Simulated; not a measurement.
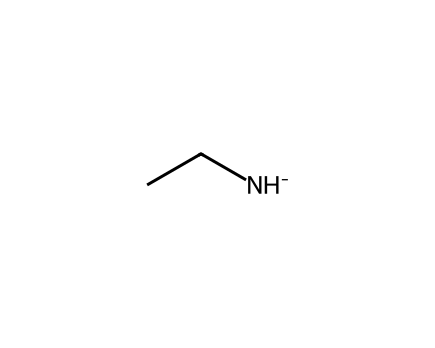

Structural formula above. The species has charge −1 and is a spin singlet. The geometry was computed by an optimisation with PBE0-D4/def2-TZVPD. No frequency run is at hand to confirm it as a minimum.

Describe the 3D structure.

The species is C2H6N(-). Its SMILES string is `CC[NH-]`. It has no ring. The point group is Cs. Coordination: 2 C tetrahedral; 1 N bent.

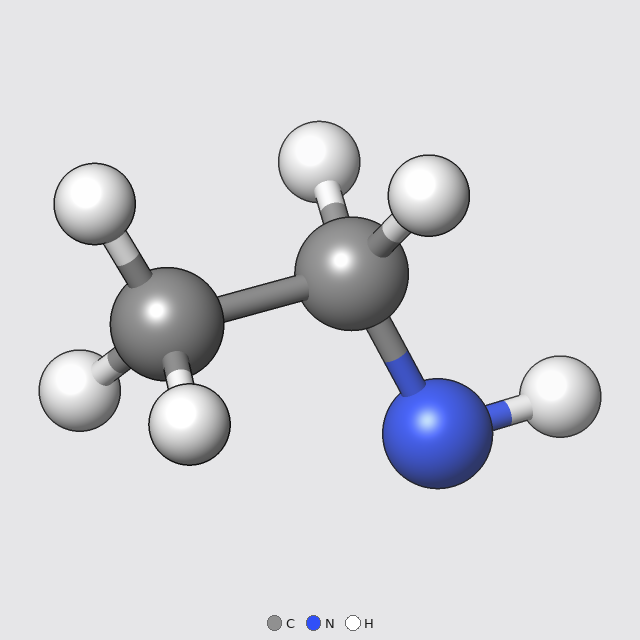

The PBE0-D4/def2-TZVPD relaxation behind this (9 atoms in its input) needed 19 s on 2 threads of Arm Neoverse V2. The host was shared, so the time is rough. The program was a development build.
